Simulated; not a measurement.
# B6Br: a trial structure relaxed, part 2 of 2

Aim: relax a trial structure of B6Br and see where it ends.

DFT PBE, scalar-relativistic, plane waves, PAW. The steps go on from the part before.

### 4 Full relaxation

The end of the coarse run is made exact in the group found at a tolerance of 0.06 Å and reduced to its primitive cell.

The input, input.yaml:

```yaml
crystal:
  lattice:
    - [4.2375331119, 0.0, 0.0]
    - [0.0, 4.2375331119, 0.0]
    - [0.0, 0.0, 4.2375331119]
  atoms:
    - { symbol: B, position: [0.1974320527, 0.5, 0.5] }
    - { symbol: B, position: [0.5, 0.1974320527, 0.5] }
    - { symbol: B, position: [0.8025679473, 0.5, 0.5] }
    - { symbol: B, position: [0.5, 0.8025679473, 0.5] }
    - { symbol: B, position: [0.5, 0.5, 0.1974320527] }
    - { symbol: B, position: [0.5, 0.5, 0.8025679473] }
    - { symbol: Br, position: [0.0, 0.0, 0.0] }
basis:
  ecutwfc: 420
kpoints:
  mp_grid: { grid: [10, 10, 10] }
hamiltonian:
  xc: pbe
scf:
  occupations: { method: gaussian, width: 0.1 }
output:
  forces: true
  stress: true
  eigenvalues: true
  write_density: true
  write_potential: true
  elf: true
  volumetric_format: npy
relax:
  adjacent_minimum: "off"
  f_tol: 0.01
  max_steps: 80
  cell: { stress_tol: 0.05 }
```

The run is started by

```bash
$ dft run input.yaml --threads 1 --pin off --max-ram 2048MiB --backend cpu --events-out ev --progress --plain --runs-dir out
```

The log of the run:

```text
Warning: RAYON_NUM_THREADS=1 ignored (pool sized by the plan → 1); use --threads N
Engine: dft, x86_64-unknown-linux-gnu
Pseudopotentials: kind: paw
Pseudopotential: B, paw, valence charge 3, recommended cutoff 420 eV (normal), B.paw
Pseudopotential: Br, paw, valence charge 7, recommended cutoff 420 eV (normal), Br.paw
Functional definition: PBE
  parameter kappa = 0.804
  parameter beta = 0.06672455060314922
  exchange = pbe_x(kappa = kappa, mu = beta*pi^2/3)
  correlation = pbe_c(beta = beta)
Crystal: 7 atoms, lattice volume = 76.092 Å³
Basis set: ecut = 420 eV, 1503 PW (Γ), exchange–correlation on 60×60×60 points (8 copies of the dense FFT grid, shifted against one another)
Bands: 20, of which v1, the nominal top of the filled ones, is band 13 counted from 1 (12 counted from 0)
Symmetry: 48 space group operations
Space group: Pm-3m (ITA 221), of the structure as read, at distance tolerance 4.2e-5 Å
k-points: 56 of 1000
Non-local potential: B, projectors of the file, l = 0: 2, l = 1: 2, l = 2: 1
Non-local potential: Br, projectors of the file, l = 0: 2, l = 1: 2, l = 2: 2
PAW form: soft (Blöchl's): semilocal exchange-correlation on the pseudo side does not see the compensation charge
PAW one-centre angular grid: B, 110 points (default); XC on 64 Gauss nodes
PAW one-centre angular grid: Br, 110 points (default); XC on 64 Gauss nodes
Initial density: superposition of atomic densities (neutral atoms: chi_scale 0, normalization atom), corrected by the library's trained network
Initial wavefunctions: pseudopotential atomic-orbital guess
Functional: x = pbe(κ = 0.804, μ = 0.2195149727645171), c = pbe(β = 0.06672455060314922)
SCF iter   1: F=—  HF=-3714.514907 eV  |F-HF|=—  |Δ(HF+E_count)|=         —  Δρ=1.66e-2  dr2=6.10e-1  ethr=1.77e-3  ⟨swp⟩=6.8  Hψ=6594  notcnv=0  defer=19
preconditioner: auto → Kerker (q_TF=auto, 2.266 Å⁻¹)  [metal: Δε(μ)=0.025 eV  Ē_g=10.860 eV  σ=0.100 eV  W_gap=0.14  n_scr=18 (ndim 8)  ℏωp=21.3 eV  f_vac=0.000  D(μ)=3.78/eV (n_scr^D=32)]
SCF iter   2: F=—  HF=-3714.443274 eV  |F-HF|=—  |Δ(HF+E_count)|=   7.16e-2  Δρ=1.02e-2  dr2=2.45e-1  ethr=1.77e-3  ⟨swp⟩=1.0  Hψ=1568  notcnv=0  defer=22
SCF iter   3: F=—  HF=-3714.397518 eV  |F-HF|=—  |Δ(HF+E_count)|=   4.58e-2  Δρ=1.53e-3  dr2=2.14e-3  ethr=9.81e-4  ⟨swp⟩=2.4  Hψ=1559  notcnv=0  defer=29
SCF iter   4: F=—  HF=-3714.397489 eV  |F-HF|=—  |Δ(HF+E_count)|=   2.91e-5  Δρ=2.04e-4  dr2=2.33e-5  ethr=8.57e-6  ⟨swp⟩=2.5  Hψ=2127  notcnv=0  defer=70
SCF iter   5: F=—  HF=-3714.397477 eV  |F-HF|=—  |Δ(HF+E_count)|=   1.14e-5  Δρ=5.17e-5  dr2=1.52e-6  ethr=9.30e-8  ⟨swp⟩=2.6  Hψ=1836  notcnv=0  defer=76
SCF iter   6: F=-3714.397478 eV  HF=-3714.397478 eV  |F-HF|=4.16e-8  |Δ(HF+E_count)|=   8.56e-7  Δρ=7.64e-6  dr2=4.36e-8  ethr=4.00e-10  ⟨swp⟩=16.1  Hψ=10248  notcnv=0
SCF 1 converged in 6 iterations: F = -3714.397478 eV  dr2 = 4.36e-8
relax step   1: F+E_penalty+E_count = -3714.39747817 eV  Δ(F+E_penalty+E_count) = +0.000e0 eV  max|allowed force component| = 2.170e-2 eV/Å  Δτ_max = 0.0000 Å  P = +0.682 GPa  Ω = 76.092 Å³  (6 SCF iters, dr2 threshold 1.00e-7 eV, accepted)
Crystal: 7 atoms, lattice volume = 76.333 Å³
Initial density: handed on by an earlier stage of this run
Initial wavefunctions: those handed on with the density
iter 1 solved again at ethr=7.05e-6 eV; its pass at ethr=3.10e-3 eV (dr2=1.76e-3 eV) is discarded
SCF iter   1: F=—  HF=-3714.398256 eV  |F-HF|=—  |Δ(HF+E_count)|=         —  Δρ=8.21e-4  dr2=1.75e-3  ethr=7.05e-6  ⟨swp⟩=1.0  Hψ=5360  notcnv=0
preconditioner: auto → Kerker (q_TF=auto, 2.265 Å⁻¹)  [metal: Δε(μ)=0.022 eV  Ē_g=10.901 eV  σ=0.100 eV  W_gap=0.12  n_scr=18 (ndim 8)  ℏωp=21.3 eV  f_vac=0.000  D(μ)=4.64/eV (n_scr^D=56)]
SCF iter   2: F=—  HF=-3714.398038 eV  |F-HF|=—  |Δ(HF+E_count)|=   2.18e-4  Δρ=5.25e-4  dr2=7.50e-4  ethr=7.01e-6  ⟨swp⟩=1.0  Hψ=1120  notcnv=0
SCF iter   3: F=—  HF=-3714.397870 eV  |F-HF|=—  |Δ(HF+E_count)|=   1.68e-4  Δρ=8.13e-5  dr2=4.94e-6  ethr=3.00e-6  ⟨swp⟩=2.3  Hψ=1584  notcnv=0
SCF iter   4: F=—  HF=-3714.397851 eV  |F-HF|=—  |Δ(HF+E_count)|=   1.96e-5  Δρ=1.62e-5  dr2=3.19e-7  ethr=1.97e-8  ⟨swp⟩=2.4  Hψ=1792  notcnv=0
iter 5 did not close the SCF: its close was put off for the readings that it lacked (scf_convergence_deferred on its scf_iter line)
SCF iter   5: F=-3714.397851 eV  HF=-3714.397851 eV  |F-HF|=2.48e-8  |Δ(HF+E_count)|=   1.53e-7  Δρ=4.70e-6  dr2=1.78e-8  ethr=1.28e-9  ⟨swp⟩=2.5  Hψ=1735  notcnv=0
SCF iter   6: F=-3714.397851 eV  HF=-3714.397851 eV  |F-HF|=8.99e-10  |Δ(HF+E_count)|=   2.91e-8  Δρ=9.53e-7  dr2=8.77e-10  ethr=7.10e-11  ⟨swp⟩=6.4  Hψ=6712  notcnv=0
the search or the solves at the SCF's close seem to have found levels that the self-consistency loop had missed (the run counts 1). By its estimate they hold under 1e-12 electrons; where the run keeps them, the occupations were computed again with them
SCF 2 converged in 6 iterations: F = -3714.397851 eV  dr2 = 8.77e-10
relax step   2: F+E_penalty+E_count = -3714.39785085 eV  Δ(F+E_penalty+E_count) = -3.727e-4 eV  max|allowed force component| = 2.775e-2 eV/Å  Δτ_max = 0.0002 Å  P = +0.256 GPa  Ω = 76.333 Å³  energy of the carried Pulay correction = -3.069e-4 eV  (6 SCF iters, dr2 threshold 7.00e-7 eV, accepted)
Crystal: 7 atoms, lattice volume = 76.472 Å³
iter 1 solved again at ethr=3.18e-6 eV; its pass at ethr=3.10e-3 eV (dr2=7.94e-4 eV) is discarded
SCF iter   1: F=—  HF=-3714.398014 eV  |F-HF|=—  |Δ(HF+E_count)|=         —  Δρ=5.41e-4  dr2=7.94e-4  ethr=3.18e-6  ⟨swp⟩=1.0  Hψ=5354  notcnv=0
preconditioner: auto → Kerker (q_TF=auto, 2.264 Å⁻¹)  [metal: Δε(μ)=0.022 eV  Ē_g=10.888 eV  σ=0.100 eV  W_gap=0.12  n_scr=18 (ndim 8)  ℏωp=21.2 eV  f_vac=0.000  D(μ)=4.65/eV (n_scr^D=56)]
SCF iter   2: F=—  HF=-3714.397915 eV  |F-HF|=—  |Δ(HF+E_count)|=   9.95e-5  Δρ=3.39e-4  dr2=3.29e-4  ethr=3.18e-6  ⟨swp⟩=1.0  Hψ=1120  notcnv=0
SCF iter   3: F=—  HF=-3714.397842 eV  |F-HF|=—  |Δ(HF+E_count)|=   7.33e-5  Δρ=5.40e-5  dr2=2.68e-6  ethr=1.32e-6  ⟨swp⟩=2.2  Hψ=1604  notcnv=0
SCF iter   4: F=—  HF=-3714.397819 eV  |F-HF|=—  |Δ(HF+E_count)|=   2.23e-5  Δρ=1.05e-5  dr2=1.38e-7  ethr=1.07e-8  ⟨swp⟩=2.7  Hψ=1920  notcnv=0
iter 5 did not close the SCF: its close was put off for the readings that it lacked (scf_convergence_deferred on its scf_iter line)
SCF iter   5: F=-3714.397820 eV  HF=-3714.397820 eV  |F-HF|=1.01e-8  |Δ(HF+E_count)|=   6.13e-8  Δρ=3.07e-6  dr2=7.97e-9  ethr=5.53e-10  ⟨swp⟩=2.5  Hψ=1770  notcnv=0
SCF iter   6: F=-3714.397820 eV  HF=-3714.397820 eV  |F-HF|=3.68e-10  |Δ(HF+E_count)|=   1.23e-8  Δρ=5.96e-7  dr2=3.60e-10  ethr=3.19e-11  ⟨swp⟩=6.2  Hψ=6519  notcnv=0
SCF 3 converged in 6 iterations: F = -3714.397820 eV  dr2 = 3.60e-10
relax step   3: F+E_penalty+E_count = -3714.39781952 eV  Δ(F+E_penalty+E_count) = +3.133e-5 eV  max|allowed force component| = 6.304e-3 eV/Å  Δτ_max = 0.0003 Å  P = +0.006 GPa  Ω = 76.472 Å³  energy of the carried Pulay correction = -4.830e-4 eV  (6 SCF iters, dr2 threshold 1.64e-7 eV, accepted)
Initial wavefunctions: pseudopotential atomic-orbital guess (no wavefunctions were taken with the density)
iter 1 solved again at ethr=5.91e-8 eV; its pass at ethr=3.10e-3 eV (dr2=1.48e-5 eV) is discarded
SCF iter   1: F=—  HF=-3714.398295 eV  |F-HF|=—  |Δ(HF+E_count)|=         —  Δρ=1.24e-5  dr2=1.33e-8  ethr=5.91e-8  ⟨swp⟩=4.1  Hψ=10429  notcnv=0
preconditioner: auto → Kerker (q_TF=auto, 2.264 Å⁻¹)  [metal: Δε(μ)=0.017 eV  Ē_g=10.887 eV  σ=0.100 eV  W_gap=0.10  n_scr=18 (ndim 8)  ℏωp=21.2 eV  f_vac=0.000  D(μ)=4.64/eV (n_scr^D=56)]
SCF iter   2: F=—  HF=-3714.398275 eV  |F-HF|=—  |Δ(HF+E_count)|=   2.00e-5  Δρ=6.68e-6  dr2=3.18e-9  ethr=5.31e-11  ⟨swp⟩=3.2  Hψ=2265  notcnv=0
SCF iter   3: F=—  HF=-3714.398276 eV  |F-HF|=—  |Δ(HF+E_count)|=   8.78e-8  Δρ=5.09e-7  dr2=7.15e-11  ethr=1.27e-11  ⟨swp⟩=2.1  Hψ=1785  notcnv=0
iter 4 did not close the SCF: its close was put off for the readings that it lacked (scf_convergence_deferred on its scf_iter line)
SCF iter   4: F=-3714.398276 eV  HF=-3714.398276 eV  |F-HF|=1.50e-11  |Δ(HF+E_count)|=  2.21e-10  Δρ=1.36e-7  dr2=1.46e-11  ethr=1.00e-12  ⟨swp⟩=1.6  Hψ=1257  notcnv=0
iter 5 did not close the SCF: its close was put off for the readings that it lacked (scf_convergence_deferred on its scf_iter line)
SCF iter   5: F=-3714.398276 eV  HF=-3714.398276 eV  |F-HF|=0.00e0  |Δ(HF+E_count)|=  1.50e-11  Δρ=3.13e-8  dr2=8.29e-13  ethr=1.00e-12  ⟨swp⟩=1.0  Hψ=1122  notcnv=0
iter 6 did not close the SCF: its close was put off for the readings that it lacked (scf_convergence_deferred on its scf_iter line)
SCF iter   6: F=-3714.398276 eV  HF=-3714.398276 eV  |F-HF|=1.82e-12  |Δ(HF+E_count)|=  1.82e-12  Δρ=9.67e-9  dr2=5.67e-14  ethr=1.00e-12  ⟨swp⟩=1.0  Hψ=1121  notcnv=0
iter 7 did not close the SCF: its close was put off for the readings that it lacked (scf_convergence_deferred on its scf_iter line)
SCF iter   7: F=-3714.398276 eV  HF=-3714.398276 eV  |F-HF|=4.55e-13  |Δ(HF+E_count)|=  9.09e-13  Δρ=1.26e-9  dr2=7.68e-16  ethr=1.00e-12  ⟨swp⟩=1.1  Hψ=1125  notcnv=0
SCF iter   8: F=-3714.398276 eV  HF=-3714.398276 eV  |F-HF|=9.09e-13  |Δ(HF+E_count)|=  4.55e-13  Δρ=4.83e-10  dr2=1.79e-16  ethr=1.00e-12  ⟨swp⟩=3.4  Hψ=3691  notcnv=0
the search or the solves at the SCF's close seem to have found levels that the self-consistency loop had missed (the run counts 1). By its estimate they hold under 1e-12 electrons; where the run keeps them, the occupations were computed again with them
SCF 4 converged in 8 iterations: F = -3714.398276 eV  dr2 = 1.79e-16
relax step   4: F+E_penalty+E_count = -3714.39827556 eV  Δ(F+E_penalty+E_count) = -4.560e-4 eV  max|allowed force component| = 6.097e-3 eV/Å  Δτ_max = 0.0000 Å  P = +0.011 GPa  Ω = 76.472 Å³  stress off target by 1.11e-2 GPa  SCF on the basis re-selected at this cell (its energy is not comparable with the rows above)  (8 SCF iters)
basis re-selected at this cell: Δ(F+E_penalty+E_count) = -4.560e-4 eV, ΔP = +0.005 GPa vs the last step (what re-selecting the basis moved, of the pressure what is left beyond the Pulay correction that the steps carried, after the strain that the cell walked since its last selection, with what the two solves' SCF thresholds leave and, on support functions, any second-order correction that the steps lacked; it is no measure of the basis error at this ecutwfc). This SCF's stress stands 1.11e-2 GPa from its target on what of the cell is left free (relax.cell.stress_tol is 5.00e-2 GPa) and its largest allowed force component is 6.10e-3 eV/Å (relax.f_tol is 1.00e-2 eV/Å): within both
SCF converged after 8 iterations
Free energy (F): -3714.398276 eV
Harris-Foulkes:  -3714.398276 eV  (|F-HF|=9.09e-13)
Internal energy: -3714.375061 eV  (E = F + TS)
E sigma→0 (E₀):  -3714.386668 eV
Entropy (-TS):   -0.023215 eV (-3.316 meV/atom)
Fermi energy:    5.892915 eV
--- Per-component energies (eV) ---
  E_band       = 15.979441
  E_kinetic    = 413.607900
  E_local      = -371.794721  (includes V_loc(G=0)·N_el)
  E_nonlocal   = 143.902644
  E_hartree    = 91.671882
  E_xc         = -451.657432
  E_vxc        = -325.049189  (∫ρ·V_xc dr)
  E_paw        = -2718.577660  (= ΣΔE_a)
  E_vpaw       = -28.030941  (= ΣTr[D̂ρ^β])
  E_aug_tail   = -0.000016  (compensation charges beyond the density's cutoff)
  E_ewald      = -821.527657
  E_smearing   = -0.023215  (= −TS)
  E_closure    = 0.000000  (closes the sum)
  Σ components = -3714.398276   (vs F -3714.398276, Δ=0.00e0)
--- Forces (eV/Å), atoms counted from 1 ---
  atom   1  B     -0.00609672     0.00000000     0.00000000
  atom   2  B      0.00000000    -0.00609672     0.00000000
  atom   3  B      0.00609672    -0.00000000    -0.00000000
  atom   4  B     -0.00000000     0.00609672    -0.00000000
  atom   5  B     -0.00000000     0.00000000    -0.00609672
  atom   6  B      0.00000000    -0.00000000     0.00609672
  atom   7  Br    -0.00000000    -0.00000000     0.00000000
  max |Σ_I F_I| component: 6.94e-18 eV/Å
--- Stress (GPa, compression-positive) ---
        0.011087       0.000000      -0.000000
        0.000000       0.011087       0.000000
       -0.000000       0.000000       0.011087
  P = ⅓ Tr σ = 0.0111 GPa (0.111 kbar)
--- Band table (eV; the first three rows and the last of 56) ---
  k-point 0: bands = ["-9.2841", "-6.8132", "-0.2779", "-0.2779", "-0.2779", "0.9119", "1.4140", "1.4140", "4.4611", "4.4611", "4.4611", "6.5473", "6.5473", "6.5473", "9.3927", "9.3927", "9.3927", "13.8196", "13.8196", "15.2211"]
  k-point 1: bands = ["-9.2520", "-6.8402", "-0.5918", "-0.2222", "-0.2222", "0.8335", "1.4328", "1.8288", "4.3082", "4.3082", "4.5473", "6.4256", "6.4256", "6.5611", "9.1909", "9.6885", "9.6885", "13.9306", "14.1547", "14.8889"]
  k-point 2: bands = ["-9.1624", "-6.9187", "-1.0918", "-0.0611", "-0.0611", "0.5883", "1.4832", "2.6772", "3.8778", "3.8778", "4.7498", "6.2644", "6.2644", "6.5976", "8.7432", "10.2666", "10.2666", "14.0143", "14.5270", "14.9839"]
  k-point 55: bands = ["-8.5866", "-6.6319", "-1.6075", "-1.6075", "-1.6075", "0.8360", "0.8360", "0.8360", "5.2672", "5.2672", "5.2672", "6.5136", "6.5136", "6.5136", "12.6202", "14.0447", "14.0447", "14.0447", "14.7942", "14.7942"]
--- Relaxed structure (3 steps of the walk, 3 accepted, 1 SCFs on fresh bases) ---
  F+E_penalty+E_count = -3714.39827556 eV   max|allowed force component| = 6.097e-3 eV/Å   (the final SCF, on the basis selected at the relaxed cell)
  cell:  # Å, volume = 76.4718 Å³
    - [4.244571177539337, -5.7777898331617076e-34, 0.0]
    - [-5.7777898331617076e-34, 4.244571177539337, -5.617295671129437e-35]
    - [-6.419766481290786e-35, -6.419766481290786e-35, 4.244571177539337]
  atoms:
    - { symbol: B, position: [0.19740015124996785, 0.5000000000000001, 0.5000000000000001] }
    - { symbol: B, position: [0.5000000000000001, 0.19740015124996785, 0.5000000000000001] }
    - { symbol: B, position: [0.8025998487500323, 0.5000000000000001, 0.5000000000000001] }
    - { symbol: B, position: [0.5000000000000001, 0.8025998487500323, 0.5000000000000001] }
    - { symbol: B, position: [0.5000000000000001, 0.5000000000000001, 0.19740015124996785] }
    - { symbol: B, position: [0.5000000000000001, 0.5000000000000001, 0.8025998487500323] }
    - { symbol: Br, position: [-9.137747160359737e-22, 9.137747160360177e-22, 2.7413241481080627e-21] }
```

Wall time 6 s (1 thread of AMD EPYC 9R45 (Zen 5), shared host); peak memory 0.44 GiB.

Relaxation path:

```csv
step,E - E(step 1) (eV/cell),largest force component (eV/Å),pressure (GPa),volume (Å³)
1,0.0000,0.0217,0.68,76.09
2,-0.0004,0.0278,0.26,76.33
3,-0.0003,0.0063,0.01,76.47
4,-0.0008,0.0061,0.01,76.47
```

Step 1 is the start. Step 4 repeats the geometry before it on a plane-wave basis chosen anew for that cell, so its energy need not be comparable with the rows above.

|  | before | after | change |
| --- | --- | --- | --- |
| a (Å) | 4.238 | 4.245 | +0.2 % |
| b (Å) | 4.238 | 4.245 | +0.2 % |
| c (Å) | 4.238 | 4.245 | +0.2 % |
| volume (Å³/atom) | 10.87 | 10.92 | +0.5 % |
| shortest distance (Å) | 1.673 | 1.676 | +0.1 % |
| space group (0.01 Å) | Pm-3m | Pm-3m | same |

Forces and stress were held to the start's 48 operations: a distortion of lower symmetry was not tested.

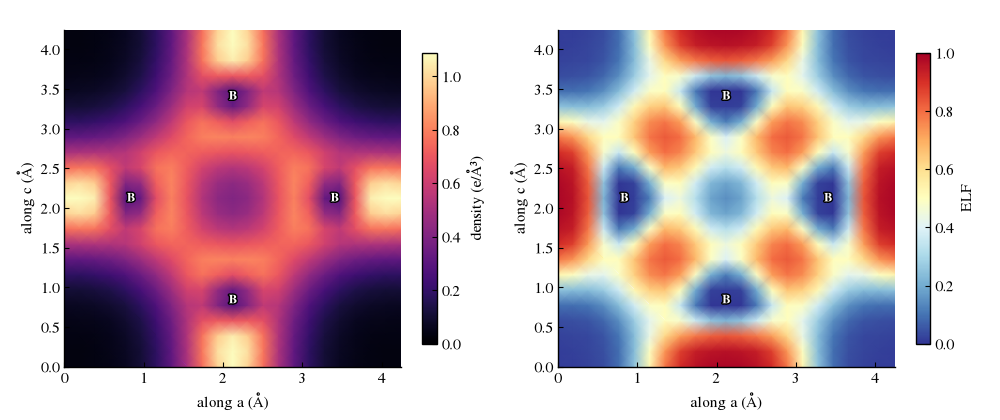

Density (left) and ELF (right) in a lattice plane of the grid's cell (edges 4.24 and 4.24 Å, at 0.500 of the third edge), which holds B. Only atoms in the plane are labelled. Both are smooth fields of the valence electrons: close to the nuclei they are not physical.

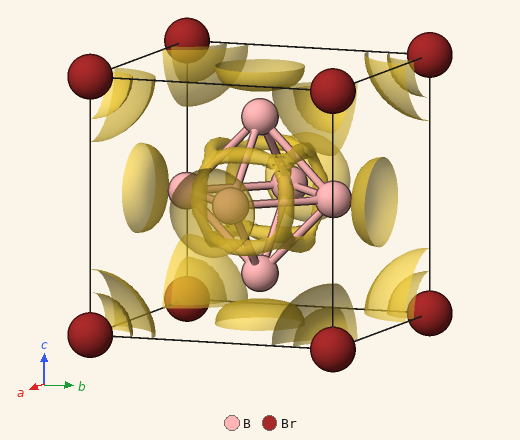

Surface of ELF = 0.81, drawn in one cell.

Outside the cores ELF peaks at 0.99 on the B–B line, 0.8 Å from B; 0.87 in the shell around Br, 0.8 Å from Br.

### 5 A run with other settings

The input, input.yaml:

```yaml
crystal:
  lattice:
    - [4.2445711775, 0.0, 0.0]
    - [0.0, 4.2445711775, 0.0]
    - [0.0, 0.0, 4.2445711775]
  atoms:
    - { symbol: B, position: [0.1974001512, 0.5, 0.5] }
    - { symbol: B, position: [0.5, 0.1974001512, 0.5] }
    - { symbol: B, position: [0.8025998488, 0.5, 0.5] }
    - { symbol: B, position: [0.5, 0.8025998488, 0.5] }
    - { symbol: B, position: [0.5, 0.5, 0.1974001512] }
    - { symbol: B, position: [0.5, 0.5, 0.8025998488] }
    - { symbol: Br, position: [0.0, 0.0, 0.0] }
basis:
  ecutwfc: 420
kpoints:
  mp_grid: { grid: [10, 10, 10] }
hamiltonian:
  xc: pbe
scf:
  occupations: { method: gaussian, width: 0.1 }
  max_iter: 50
output:
  forces: true
  eigenvalues: true
  stress: true
accuracy: many
```

The run is started by

```bash
$ dft run input.yaml --threads 1 --pin off --max-ram 2048MiB --backend cpu --events-out ev --progress --plain --runs-dir out
```

The log of the run:

```text
Error: YAML parse error: error: line 27 column 1: unknown variant `many`, expected one of low, medium, high
  --> <input>:27:1
   |
25 |   eigenvalues: true
26 |   stress: true
27 | accuracy: many
   | ^ unknown variant `many`, expected one of low, medium, high
```

Wall time 0.02 s (1 thread of AMD EPYC 9R45 (Zen 5), shared host); peak memory 0.031 GiB.

### 6 Why it ended so

The run ended at the input check. The line that matters: «line 27 column 1: unknown variant `many`, expected one of low, medium, high»

In the input, accuracy is many. The parser can't turn the typed value into what the key holds.

Remedy: delete accuracy (the default then holds).

### 7 What came out

The summary covers parts 1 to 2. Changes of volume or cell count from the first structure of part 1.

```
                              quantity                                                                      value
symmetry at the end (tolerance 0.05 Å)                                                space group Pm-3m (No. 221)
                     conventional cell  a = 4.245 Å, b = 4.245 Å, c = 4.245 Å, α = 90.00°, β = 90.00°, γ = 90.00°
                                volume                                                              10.92 Å³/atom
              energy over the elements                                                              +0.61 eV/atom
                       gap on the mesh                                                               none (metal)
```

**Reading.** The space group Pm-3m (No. 221) is kept, and the volume per atom grows by 1.7 % from the first guess. With a positive formation energy it can't be a ground state. No finished test with a distortion of lower symmetry is shown, so the end may be a saddle point. Spin polarisation is off in the runs that give these values; a magnetic solution could lie lower.
